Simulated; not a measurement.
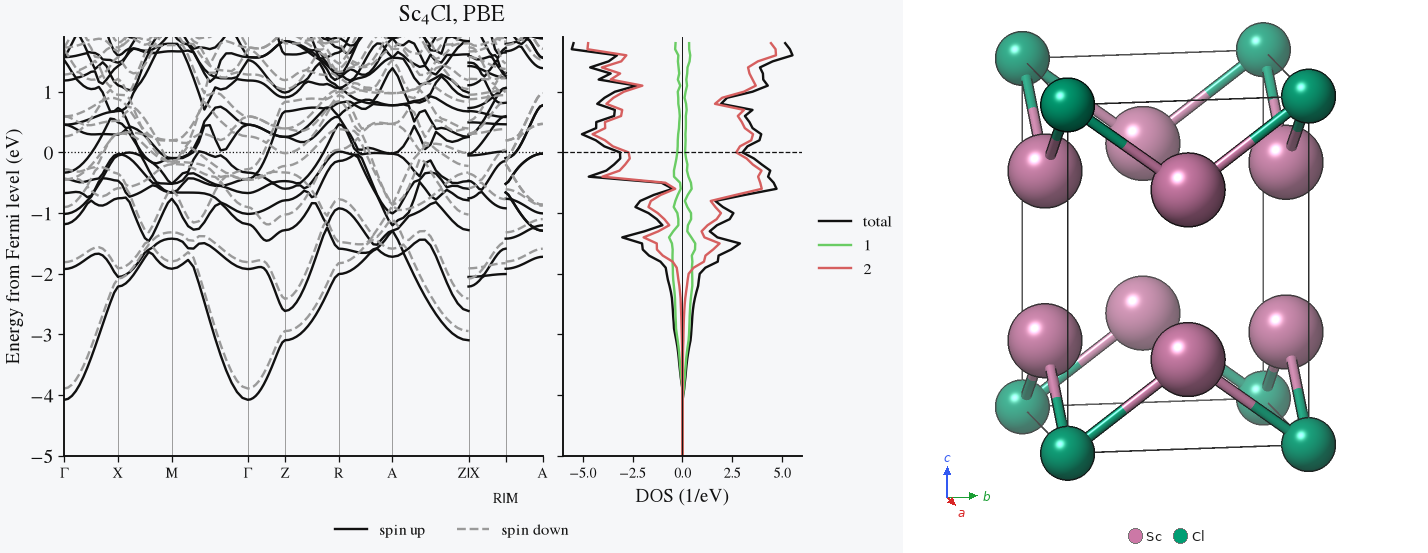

Band structure and density of states, beside the structure. Energies are counted from the Fermi level. The partial curves are projected on Löwdin-orthogonalised atomic shells. Spin-down states are drawn negative.

The material is Sc$_{4}$Cl, space group P4/mmm (No. 123), 5 atoms in the cell.

DFT PBE, scalar-relativistic, plane waves, PAW, spin-polarised, 10×10×6 k mesh, 420 eV cutoff.

Assign each number in the legend. The candidates: Sc 3d, Sc 4s.

1 is Sc 4s; 2 is Sc 3d.

Metal, semiconductor or insulator?

A metal: bands cross the Fermi level along this path.

The structure is an invented one, so it need not be a known or stable phase.

Time and hardware: the run behind this (2 SCF iterations) took 2.3 min of wall time on one thread of Arm Neoverse V1. Shared host; development build.
